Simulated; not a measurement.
# ZnGe2N2: what a guessed cell relaxes into, part 2 of 4

Where does this trial cell of ZnGe2N2 go when cell and atoms are let free?

DFT PBE, scalar-relativistic, plane waves, PAW. Earlier steps stand in the parts before.

### 3 Rough relaxation on the coarse mesh

input.yaml reads:

```yaml
crystal:
  lattice:
    - [-1.71750341, 1.71750341, 5.71036927]
    - [1.71750341, -1.71750341, 5.71036927]
    - [1.71750341, 1.71750341, -5.71036927]
  atoms:
    - { symbol: Zn, position: [0.5, 0.5, 0.0] }
    - { symbol: Ge, position: [0.15000001, 0.15000001, 0.0] }
    - { symbol: Ge, position: [0.84999999, 0.84999999, 0.0] }
    - { symbol: "N", position: [0.75, 0.25, 0.5] }
    - { symbol: "N", position: [0.25, 0.75, 0.5] }
basis:
  ecutwfc: 420
kpoints:
  mp_grid: { grid: [8, 8, 8] }
hamiltonian:
  xc: pbe
scf:
  occupations: { method: gaussian, width: 0.1 }
  lower_state_search: "off"
output:
  forces: true
  stress: true
  eigenvalues: true
relax:
  adjacent_minimum: "off"
  f_tol: 0.04
  max_steps: 70
  cell: { stress_tol: 0.4 }
```

Run with:

```console
$ dft run input.yaml --threads 1 --pin off --max-ram 2560MiB --backend cpu --events-out ev --progress --plain --runs-dir out
```

Log:

```text
Warning: RAYON_NUM_THREADS=1 ignored (pool sized by the plan → 1); use --threads N
basis.fft_grid_basis auto: the FFT boxes are laid along the combinations [[1, 0, 1], [0, 1, 1], [0, 0, 1]] of the cell's own vectors, 3.435, 3.435 and 6.205 Å long. The dense box has 24×24×45 points. Along the cell's own vectors, as sized, it would have 45×45×45, 3.52 times as many. Of the 16 symmetry operations that the crystal satisfies within crystal.symmetry.tolerance (time reversal apart; of a slab, those that keep its plane) the dense box along the cell's own vectors carries 16, and the one as laid loses 12 of those. basis.fft_grid_basis: typed keeps the cell's own vectors: state it where this run's energies or levels are differenced outside the engine with another run's, or held beside a run that keeps those vectors.
Engine: dft, x86_64-unknown-linux-gnu
Pseudopotentials: kind: paw
Pseudopotential: Zn, paw, valence charge 12, recommended cutoff 420 eV (normal), Zn.paw
Pseudopotential: Ge, paw, valence charge 14, recommended cutoff 420 eV (normal), Ge.paw
Pseudopotential: N, paw, valence charge 5, recommended cutoff 420 eV (normal), N.paw
Functional definition: PBE
  parameter kappa = 0.804
  parameter beta = 0.06672455060314922
  exchange = pbe_x(kappa = kappa, mu = beta*pi^2/3)
  correlation = pbe_c(beta = beta)
Crystal: 5 atoms, lattice volume = 67.378 Å³
Basis set: ecut = 420 eV, 1299 PW (Γ), FFT grids on a1+a3, a2+a3, a3, exchange–correlation on 48×48×90 points (8 copies of the dense FFT grid, shifted against one another)
Bands: 30, of which v1, the nominal top of the filled ones, is band 25 counted from 1 (24 counted from 0)
Symmetry: 16 space group operations
Space group: I4/mmm (ITA 139), of the structure as read, at distance tolerance 4.1e-5 Å
k-points: 59 of 512
Non-local potential: Zn, projectors of the file, l = 0: 2, l = 1: 2, l = 2: 3, l = 3: 1
Non-local potential: Ge, projectors of the file, l = 0: 2, l = 1: 2, l = 2: 3, l = 3: 1
Non-local potential: N, projectors of the file, l = 0: 2, l = 1: 2, l = 2: 1
PAW form: soft (Blöchl's): semilocal exchange-correlation on the pseudo side does not see the compensation charge
PAW one-centre angular grid: Zn, 590 points (default); XC on 64 Gauss nodes
PAW one-centre angular grid: Ge, 590 points (default); XC on 64 Gauss nodes
PAW one-centre angular grid: N, 110 points (default); XC on 64 Gauss nodes
Initial density: superposition of atomic densities (neutral atoms: chi_scale 0, normalization atom), corrected by the library's trained network
Initial wavefunctions: pseudopotential atomic-orbital guess
Functional: x = pbe(κ = 0.804, μ = 0.2195149727645171), c = pbe(β = 0.06672455060314922)
SCF iter   1: F=—  HF=-12672.878959 eV  |F-HF|=—  |Δ(HF+E_count)|=         —  Δρ=1.60e-2  dr2=4.08e-1  ethr=1.77e-3  ⟨swp⟩=5.4  Hψ=7200  notcnv=0
preconditioner: auto → Kerker (q_TF=auto, 2.596 Å⁻¹)  [metal: Δε(μ)=0.013 eV  Ē_g=17.011 eV  σ=0.100 eV  W_gap=0.07  n_scr=24 (ndim 8)  ℏωp=32.0 eV  f_vac=0.000  D(μ)=2.39/eV (n_scr^D=20)]
SCF iter   2: F=—  HF=-12672.840092 eV  |F-HF|=—  |Δ(HF+E_count)|=   3.89e-2  Δρ=5.92e-3  dr2=7.79e-2  ethr=8.17e-4  ⟨swp⟩=1.7  Hψ=2305  notcnv=0  defer=12
SCF iter   3: F=—  HF=-12672.833226 eV  |F-HF|=—  |Δ(HF+E_count)|=   6.87e-3  Δρ=2.13e-3  dr2=2.55e-3  ethr=1.56e-4  ⟨swp⟩=1.4  Hψ=1789  notcnv=0  defer=13
SCF iter   4: F=—  HF=-12672.832669 eV  |F-HF|=—  |Δ(HF+E_count)|=   5.57e-4  Δρ=1.31e-3  dr2=8.94e-4  ethr=5.09e-6  ⟨swp⟩=2.3  Hψ=2840  notcnv=0  defer=12
SCF iter   5: F=—  HF=-12672.832361 eV  |F-HF|=—  |Δ(HF+E_count)|=   3.07e-4  Δρ=4.60e-4  dr2=4.70e-4  ethr=1.79e-6  ⟨swp⟩=2.0  Hψ=2556  notcnv=0  defer=12
SCF iter   6: F=—  HF=-12672.832309 eV  |F-HF|=—  |Δ(HF+E_count)|=   5.20e-5  Δρ=2.14e-4  dr2=3.28e-5  ethr=9.40e-7  ⟨swp⟩=1.4  Hψ=1781  notcnv=0  defer=12
SCF iter   7: F=—  HF=-12672.832378 eV  |F-HF|=—  |Δ(HF+E_count)|=   6.90e-5  Δρ=1.63e-4  dr2=4.28e-5  ethr=6.56e-8  ⟨swp⟩=2.0  Hψ=2431  notcnv=0  defer=14
SCF iter   8: F=—  HF=-12672.832375 eV  |F-HF|=—  |Δ(HF+E_count)|=   3.32e-6  Δρ=3.15e-5  dr2=1.60e-6  ethr=6.56e-8  ⟨swp⟩=1.9  Hψ=1880  notcnv=0  defer=14
SCF iter   9: F=-12672.832375 eV  HF=-12672.832375 eV  |F-HF|=5.53e-8  |Δ(HF+E_count)|=   2.08e-8  Δρ=6.69e-6  dr2=8.09e-8  ethr=2.00e-10  ⟨swp⟩=5.4  Hψ=6680  notcnv=0
SCF 1 converged in 9 iterations: F = -12672.832375 eV  dr2 = 8.09e-8
relax step   1: F+E_penalty+E_count = -12672.83237509 eV  Δ(F+E_penalty+E_count) = +0.000e0 eV  max|allowed force component| = 1.459e0 eV/Å  Δτ_max = 0.0000 Å  P = +6.910 GPa  Ω = 67.378 Å³  (9 SCF iters, dr2 threshold 1.00e-7 eV, accepted)
Crystal: 5 atoms, lattice volume = 76.836 Å³
Basis set: ecut = 420 eV, 1501 PW (Γ), FFT grids on a1+a3, a2+a3, a3, exchange–correlation on 48×48×90 points (8 copies of the dense FFT grid, shifted against one another)
Initial density: handed on by an earlier stage of this run
Initial wavefunctions: those handed on with the density
iter 1 solved again at ethr=1.18e-3 eV; its pass at ethr=3.10e-3 eV (dr2=5.88e-1 eV) is discarded
SCF iter   1: F=—  HF=-12673.503178 eV  |F-HF|=—  |Δ(HF+E_count)|=         —  Δρ=2.05e-2  dr2=5.84e-1  ethr=1.18e-3  ⟨swp⟩=1.0  Hψ=9802  notcnv=0
preconditioner: auto → Kerker (q_TF=auto, 2.540 Å⁻¹)  [metal: Δε(μ)=0.045 eV  Ē_g=16.993 eV  σ=0.100 eV  W_gap=0.25  n_scr=24 (ndim 8)  ℏωp=30.0 eV  f_vac=0.000  D(μ)=2.47/eV (n_scr^D=20)]
SCF iter   2: F=—  HF=-12673.446227 eV  |F-HF|=—  |Δ(HF+E_count)|=   5.70e-2  Δρ=9.58e-3  dr2=1.84e-1  ethr=1.17e-3  ⟨swp⟩=2.0  Hψ=1982  notcnv=0
SCF iter   3: F=—  HF=-12673.424557 eV  |F-HF|=—  |Δ(HF+E_count)|=   2.17e-2  Δρ=2.88e-3  dr2=1.55e-2  ethr=3.69e-4  ⟨swp⟩=2.1  Hψ=2265  notcnv=0
SCF iter   4: F=—  HF=-12673.424845 eV  |F-HF|=—  |Δ(HF+E_count)|=   2.88e-4  Δρ=3.63e-3  dr2=1.14e-2  ethr=3.10e-5  ⟨swp⟩=3.0  Hψ=4177  notcnv=0  defer=1
SCF iter   5: F=—  HF=-12673.419660 eV  |F-HF|=—  |Δ(HF+E_count)|=   5.18e-3  Δρ=7.37e-4  dr2=8.31e-4  ethr=2.28e-5  ⟨swp⟩=2.0  Hψ=2370  notcnv=0  defer=2
SCF iter   6: F=—  HF=-12673.419625 eV  |F-HF|=—  |Δ(HF+E_count)|=   3.50e-5  Δρ=3.33e-4  dr2=9.93e-5  ethr=1.66e-6  ⟨swp⟩=2.0  Hψ=3189  notcnv=0  defer=2
SCF iter   7: F=—  HF=-12673.419692 eV  |F-HF|=—  |Δ(HF+E_count)|=   6.72e-5  Δρ=2.02e-4  dr2=2.56e-5  ethr=1.99e-7  ⟨swp⟩=2.0  Hψ=3199  notcnv=0  defer=2
SCF iter   8: F=—  HF=-12673.419689 eV  |F-HF|=—  |Δ(HF+E_count)|=   2.81e-6  Δρ=4.51e-5  dr2=2.09e-6  ethr=5.13e-8  ⟨swp⟩=2.0  Hψ=3054  notcnv=0  defer=2
SCF iter   9: F=-12673.419690 eV  HF=-12673.419690 eV  |F-HF|=3.33e-8  |Δ(HF+E_count)|=   9.46e-7  Δρ=1.52e-5  dr2=2.75e-7  ethr=1.00e-9  ⟨swp⟩=8.0  Hψ=8158  notcnv=0
SCF 2 converged in 9 iterations: F = -12673.419690 eV  dr2 = 2.75e-7
relax step   2: F+E_penalty+E_count = -12673.41969019 eV  Δ(F+E_penalty+E_count) = -5.873e-1 eV  max|allowed force component| = 9.699e-1 eV/Å  Δτ_max = 0.1708 Å  P = -1.130 GPa  Ω = 76.836 Å³  energy of the carried Pulay correction = -1.708e-2 eV  (9 SCF iters, dr2 threshold 5.00e-7 eV, accepted)
Crystal: 5 atoms, lattice volume = 80.393 Å³
Basis set: ecut = 420 eV, 1545 PW (Γ), FFT grids on a1+a3, a2+a3, a3, exchange–correlation on 48×48×90 points (8 copies of the dense FFT grid, shifted against one another)
iter 1 solved again at ethr=5.94e-4 eV; its pass at ethr=3.10e-3 eV (dr2=2.97e-1 eV) is discarded
SCF iter   1: F=—  HF=-12673.589781 eV  |F-HF|=—  |Δ(HF+E_count)|=         —  Δρ=1.65e-2  dr2=2.96e-1  ethr=5.94e-4  ⟨swp⟩=1.0  Hψ=9037  notcnv=0
preconditioner: auto → Kerker (q_TF=auto, 2.521 Å⁻¹)  [metal: Δε(μ)=0.029 eV  Ē_g=16.965 eV  σ=0.100 eV  W_gap=0.16  n_scr=24 (ndim 8)  ℏωp=29.3 eV  f_vac=0.000  D(μ)=2.53/eV (n_scr^D=20)]
SCF iter   2: F=—  HF=-12673.557927 eV  |F-HF|=—  |Δ(HF+E_count)|=   3.19e-2  Δρ=7.39e-3  dr2=7.18e-2  ethr=5.92e-4  ⟨swp⟩=1.9  Hψ=1965  notcnv=0
SCF iter   3: F=—  HF=-12673.552700 eV  |F-HF|=—  |Δ(HF+E_count)|=   5.23e-3  Δρ=3.06e-3  dr2=5.41e-3  ethr=1.44e-4  ⟨swp⟩=2.0  Hψ=2737  notcnv=0
SCF iter   4: F=—  HF=-12673.549426 eV  |F-HF|=—  |Δ(HF+E_count)|=   3.27e-3  Δρ=1.03e-3  dr2=1.86e-3  ethr=1.08e-5  ⟨swp⟩=2.2  Hψ=2869  notcnv=0
SCF iter   5: F=—  HF=-12673.549185 eV  |F-HF|=—  |Δ(HF+E_count)|=   2.41e-4  Δρ=5.71e-4  dr2=4.58e-4  ethr=3.71e-6  ⟨swp⟩=2.0  Hψ=2357  notcnv=0
SCF iter   6: F=—  HF=-12673.549074 eV  |F-HF|=—  |Δ(HF+E_count)|=   1.11e-4  Δρ=1.63e-4  dr2=4.96e-5  ethr=9.17e-7  ⟨swp⟩=2.0  Hψ=2344  notcnv=0
SCF iter   7: F=—  HF=-12673.549075 eV  |F-HF|=—  |Δ(HF+E_count)|=   1.14e-6  Δρ=7.51e-5  dr2=3.93e-6  ethr=9.92e-8  ⟨swp⟩=2.0  Hψ=3179  notcnv=0
SCF iter   8: F=—  HF=-12673.549072 eV  |F-HF|=—  |Δ(HF+E_count)|=   2.70e-6  Δρ=4.13e-5  dr2=1.14e-6  ethr=7.86e-9  ⟨swp⟩=2.0  Hψ=3185  notcnv=0
SCF iter   9: F=-12673.549072 eV  HF=-12673.549073 eV  |F-HF|=2.48e-7  |Δ(HF+E_count)|=   3.08e-7  Δρ=1.30e-5  dr2=1.17e-7  ethr=1.00e-9  ⟨swp⟩=7.8  Hψ=8460  notcnv=0
SCF 3 converged in 9 iterations: F = -12673.549072 eV  dr2 = 1.17e-7
relax step   3: F+E_penalty+E_count = -12673.54907248 eV  Δ(F+E_penalty+E_count) = -1.294e-1 eV  max|allowed force component| = 3.582e-1 eV/Å  Δτ_max = 0.1087 Å  P = -1.936 GPa  Ω = 80.393 Å³  energy of the carried Pulay correction = -2.294e-2 eV  (9 SCF iters, dr2 threshold 5.00e-7 eV, accepted)
[... 13 lines left out ...]
relax step   4: F+E_penalty+E_count = -12673.57959318 eV  Δ(F+E_penalty+E_count) = -3.052e-2 eV  max|allowed force component| = 3.495e-2 eV/Å  Δτ_max = 0.0328 Å  P = -0.837 GPa  Ω = 79.396 Å³  energy of the carried Pulay correction = -2.132e-2 eV  (8 SCF iters, dr2 threshold 5.00e-7 eV, accepted)
[... 13 lines left out ...]
relax step   5: F+E_penalty+E_count = -12673.58154211 eV  Δ(F+E_penalty+E_count) = -1.949e-3 eV  max|allowed force component| = 1.239e-1 eV/Å  Δτ_max = 0.0067 Å  P = +1.280 GPa  Ω = 77.466 Å³  energy of the carried Pulay correction = -1.813e-2 eV  (8 SCF iters, dr2 threshold 5.00e-7 eV, rejected (line search))
[... 14 lines left out ...]
relax step   6: F+E_penalty+E_count = -12673.58299341 eV  Δ(F+E_penalty+E_count) = -3.400e-3 eV  max|allowed force component| = 2.634e-3 eV/Å  Δτ_max = 0.0010 Å  P = -0.388 GPa  Ω = 78.869 Å³  energy of the carried Pulay correction = -2.046e-2 eV  (9 SCF iters, accepted)
[... 12 lines left out ...]
relax step   7: F+E_penalty+E_count = -12673.58861016 eV  Δ(F+E_penalty+E_count) = -5.617e-3 eV  max|allowed force component| = 5.528e-3 eV/Å  Δτ_max = 0.0052 Å  P = -0.086 GPa  Ω = 77.841 Å³  energy of the carried Pulay correction = -1.876e-2 eV  (7 SCF iters, dr2 threshold 5.00e-7 eV, accepted)
[... 13 lines left out ...]
relax step   8: F+E_penalty+E_count = -12673.63289437 eV  Δ(F+E_penalty+E_count) = -4.428e-2 eV  max|allowed force component| = 3.706e-3 eV/Å  Δτ_max = 0.0000 Å  P = +0.674 GPa  Ω = 77.841 Å³  stress off target by 9.67e-1 GPa  SCF on the basis re-selected at this cell (its energy is not comparable with the rows above)  (8 SCF iters)
[... 13 lines left out ...]
relax step   9: F+E_penalty+E_count = -12673.63510905 eV  Δ(F+E_penalty+E_count) = -2.215e-3 eV  max|allowed force component| = 8.813e-3 eV/Å  Δτ_max = 0.0072 Å  P = +0.124 GPa  Ω = 78.087 Å³  energy of the carried Pulay correction = -5.372e-4 eV  (7 SCF iters, dr2 threshold 5.00e-7 eV, accepted)
iter 1 solved again at ethr=7.36e-8 eV; its pass at ethr=3.10e-3 eV (dr2=3.68e-5 eV) is discarded
SCF iter   1: F=—  HF=-12673.635203 eV  |F-HF|=—  |Δ(HF+E_count)|=         —  Δρ=2.88e-4  dr2=1.67e-6  ethr=7.36e-8  ⟨swp⟩=2.0  Hψ=10990  notcnv=0
preconditioner: auto → Kerker (q_TF=auto, 2.533 Å⁻¹)  [metal: Δε(μ)=0.035 eV  Ē_g=17.026 eV  σ=0.100 eV  W_gap=0.19  n_scr=24 (ndim 8)  ℏωp=29.7 eV  f_vac=0.000  D(μ)=2.84/eV (n_scr^D=24)]
SCF iter   2: F=—  HF=-12673.635571 eV  |F-HF|=—  |Δ(HF+E_count)|=   3.68e-4  Δρ=1.46e-4  dr2=4.44e-7  ethr=3.34e-9  ⟨swp⟩=1.6  Hψ=1829  notcnv=0
SCF iter   3: F=—  HF=-12673.635730 eV  |F-HF|=—  |Δ(HF+E_count)|=   1.59e-4  Δρ=4.58e-6  dr2=1.93e-8  ethr=8.89e-10  ⟨swp⟩=2.0  Hψ=2036  notcnv=0
SCF iter   4: F=—  HF=-12673.635730 eV  |F-HF|=—  |Δ(HF+E_count)|=   9.53e-9  Δρ=2.95e-6  dr2=1.13e-8  ethr=3.85e-11  ⟨swp⟩=2.0  Hψ=2226  notcnv=0
SCF iter   5: F=—  HF=-12673.635730 eV  |F-HF|=—  |Δ(HF+E_count)|=   1.08e-9  Δρ=1.79e-6  dr2=4.59e-9  ethr=2.26e-11  ⟨swp⟩=2.0  Hψ=2202  notcnv=0
SCF iter   6: F=-12673.635730 eV  HF=-12673.635730 eV  |F-HF|=1.19e-9  |Δ(HF+E_count)|=   6.50e-9  Δρ=7.30e-7  dr2=8.34e-10  ethr=6.40e-12  ⟨swp⟩=4.0  Hψ=5418  notcnv=0
SCF 10 converged in 6 iterations: F = -12673.635730 eV  dr2 = 8.34e-10
relax step  10: F+E_penalty+E_count = -12673.63573035 eV  Δ(F+E_penalty+E_count) = -6.213e-4 eV  max|allowed force component| = 8.752e-3 eV/Å  Δτ_max = 0.0000 Å  P = +0.127 GPa  Ω = 78.087 Å³  stress off target by 2.20e-1 GPa  SCF on the basis re-selected at this cell (its energy is not comparable with the rows above)  (6 SCF iters)
basis re-selected at this cell: Δ(F+E_penalty+E_count) = -6.213e-4 eV, ΔP = +0.003 GPa vs the last step (what re-selecting the basis moved, of the pressure what is left beyond the Pulay correction that the steps carried, after the strain that the cell walked since its last selection, with what the two solves' SCF thresholds leave and, on support functions, any second-order correction that the steps lacked; it is no measure of the basis error at this ecutwfc). This SCF's stress stands 2.20e-1 GPa from its target on what of the cell is left free (relax.cell.stress_tol is 4.00e-1 GPa) and its largest allowed force component is 8.75e-3 eV/Å (relax.f_tol is 4.00e-2 eV/Å): within both
SCF converged after 6 iterations
Free energy (F): -12673.635730 eV
Harris-Foulkes:  -12673.635730 eV  (|F-HF|=1.19e-9)
Internal energy: -12673.621523 eV  (E = F + TS)
E sigma→0 (E₀):  -12673.628627 eV
Entropy (-TS):   -0.014207 eV (-2.841 meV/atom)
Fermi energy:    7.950309 eV
--- Per-component energies (eV) ---
  E_band       = -272.758944
  E_kinetic    = 610.378822
  E_local      = -7228.368895  (includes V_loc(G=0)·N_el)
  E_nonlocal   = 1545.408670
  E_hartree    = 3095.794092
  E_xc         = -404.844665
  E_vxc        = -329.047296  (∫ρ·V_xc dr)
  E_paw        = -6123.220306  (= ΣΔE_a)
  E_vpaw       = -1062.717646  (= ΣTr[D̂ρ^β])
  E_aug_tail   = 0.000429  (compensation charges beyond the density's cutoff)
  E_ewald      = -4168.769671
  E_smearing   = -0.014207  (= −TS)
  E_closure    = -0.000000  (closes the sum)
  Σ components = -12673.635730   (vs F -12673.635730, Δ=0.00e0)
--- Forces (eV/Å), atoms counted from 1 ---
  atom   1  Zn     0.00000000     0.00000000     0.00000000
  atom   2  Ge     0.00000000     0.00000000     0.00875159
  atom   3  Ge    -0.00000000     0.00000000    -0.00875159
  atom   4  N      0.00000000     0.00000000     0.00000000
  atom   5  N      0.00000000     0.00000000     0.00000000
  max |Σ_I F_I| component: 1.95e-18 eV/Å
--- Stress (GPa, compression-positive) ---
        0.219530      -0.000000       0.000000
       -0.000000       0.219530       0.000000
        0.000000       0.000000      -0.058402
  P = ⅓ Tr σ = 0.1269 GPa (1.269 kbar)
--- Band table (eV; the first three rows and the last of 59) ---
  k-point 0: bands = ["-16.4786", "-16.4410", "-16.4410", "-16.4372", "-16.4184", "-16.3899", "-16.3899", "-16.3572", "-16.3508", "-16.3011", "-9.3939", "-4.2500", "-0.1004", "1.6150", "1.6150", "1.7894", "1.8255", "1.9650", "2.0800", "2.0800", "2.6590", "6.4858", "6.4858", "6.6442", "7.7632", "8.8721", "10.2100", "11.9333", "11.9333", "12.6988"]
  k-point 1: bands = ["-16.4782", "-16.4394", "-16.4300", "-16.4283", "-16.4268", "-16.3988", "-16.3905", "-16.3553", "-16.3441", "-16.3039", "-9.1211", "-4.7286", "-0.3187", "1.6492", "1.8210", "1.8452", "1.8475", "1.9336", "1.9444", "2.7266", "2.7684", "4.9623", "5.8010", "7.0263", "8.6278", "8.8437", "10.1831", "11.8676", "11.9561", "14.6314"]
  k-point 2: bands = ["-16.4784", "-16.4512", "-16.4277", "-16.4123", "-16.4045", "-16.4013", "-16.3890", "-16.3532", "-16.3394", "-16.3130", "-8.3389", "-5.6003", "-1.0222", "1.4062", "1.7340", "1.8611", "1.8699", "1.9071", "1.9903", "2.3170", "4.4490", "4.7027", "4.8609", "7.3679", "7.4824", "9.2527", "11.4727", "11.6272", "13.3243", "13.8584"]
  k-point 58: bands = ["-16.4787", "-16.4414", "-16.4414", "-16.4389", "-16.4167", "-16.3895", "-16.3895", "-16.3571", "-16.3507", "-16.3011", "-9.3787", "-4.2515", "-0.7032", "1.7698", "1.7698", "1.8172", "1.8340", "1.8936", "1.8936", "1.9651", "5.3005", "5.3716", "6.5034", "6.5034", "6.6572", "8.0587", "12.3839", "12.7362", "13.4926", "13.4926"]
--- Relaxed structure (8 steps of the walk, 7 accepted, 2 SCFs on fresh bases) ---
  F+E_penalty+E_count = -12673.63573035 eV   max|allowed force component| = 8.752e-3 eV/Å   (the final SCF, on the basis selected at the relaxed cell)
  cell:  # Å, volume = 78.0870 Å³
    - [-1.845498614096869, 1.845498614096869, 5.731800553057977]
    - [1.845498614096869, -1.845498614096869, 5.731800553057977]
    - [1.845498614096869, 1.845498614096869, -5.731800553057977]
  atoms:
    - { symbol: Zn, position: [0.49999999999999994, 0.49999999999999994, -1.1266955144419375e-32] }
    - { symbol: Ge, position: [0.17742596472265543, 0.17742596472265543, -7.402590916849783e-35] }
    - { symbol: Ge, position: [0.8225740352773447, 0.8225740352773447, -2.7232262647170216e-33] }
    - { symbol: N, position: [0.75, 0.24999999999999997, 0.5] }
    - { symbol: N, position: [0.24999999999999997, 0.75, 0.5] }
```

Wall time 52 s (1 thread of Intel Xeon Platinum 8488C (Sapphire Rapids), shared host); peak memory 0.5 GiB.

The steps of the relaxation:

| step | energy from step 1 (eV/cell) | largest force component (eV/Å) | pressure (GPa) | volume (Å³) |
| --- | --- | --- | --- | --- |
| 1 | 0.0000 | 1.4590 | 6.91 | 67.38 |
| 2 | -0.5873 | 0.9699 | -1.13 | 76.84 |
| 3 | -0.7167 | 0.3582 | -1.94 | 80.39 |
| 4 | -0.7472 | 0.0350 | -0.84 | 79.40 |
| 5 | -0.7492 | 0.1239 | 1.28 | 77.47 |
| 6 | -0.7506 | 0.0026 | -0.39 | 78.87 |
| 7 | -0.7562 | 0.0055 | -0.09 | 77.84 |
| 8 | -0.8005 | 0.0037 | 0.67 | 77.84 |
| 9 | -0.8027 | 0.0088 | 0.12 | 78.09 |
| 10 | -0.8034 | 0.0088 | 0.13 | 78.09 |

Step 1 is the start. Steps 8, 10 each repeat the geometry before them on a plane-wave basis chosen anew, so the energy can jump there without any move. Step 5 was tried and not accepted. The walk judges its steps with a correction for the finite basis (Pulay term) that this column leaves out, so accepted steps can climb here and lower ones be refused.

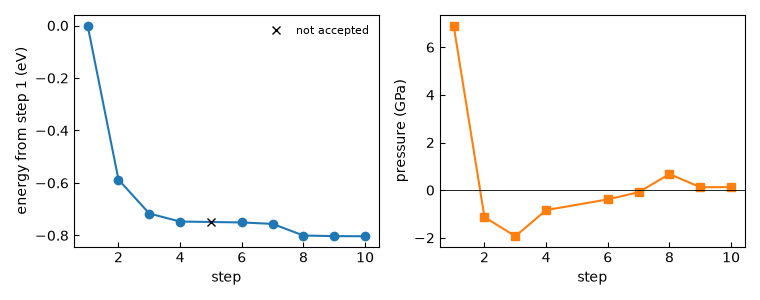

Energy and pressure along the relaxation.

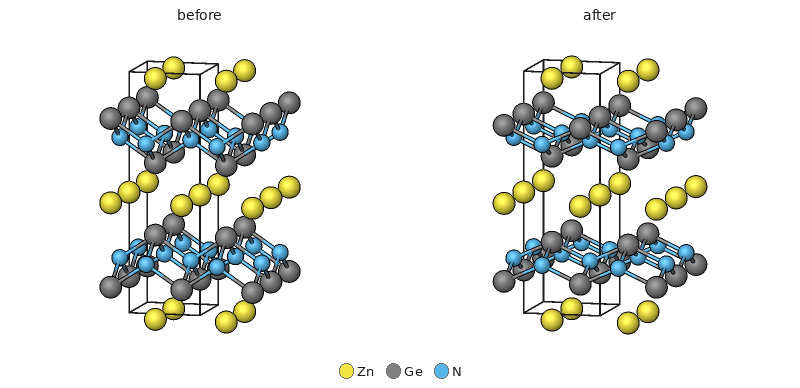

Before and after, at one scale.

Lengths and angles in the start's conventional setting:

|  | before | after | change |
| --- | --- | --- | --- |
| a (Å) | 3.435 | 3.691 | +7.5 % |
| b (Å) | 3.435 | 3.691 | +7.5 % |
| c (Å) | 11.421 | 11.464 | +0.4 % |
| volume (Å³/atom) | 13.48 | 15.62 | +15.9 % |
| shortest distance (Å) | 2.063 | 2.024 | -1.9 % |
| space group (0.01 Å) | I4/mmm | I4/mmm | same |

The run keeps the 16 symmetry operations of the start, so it could not have lowered the symmetry.

(Continued in part 3 of 4.)
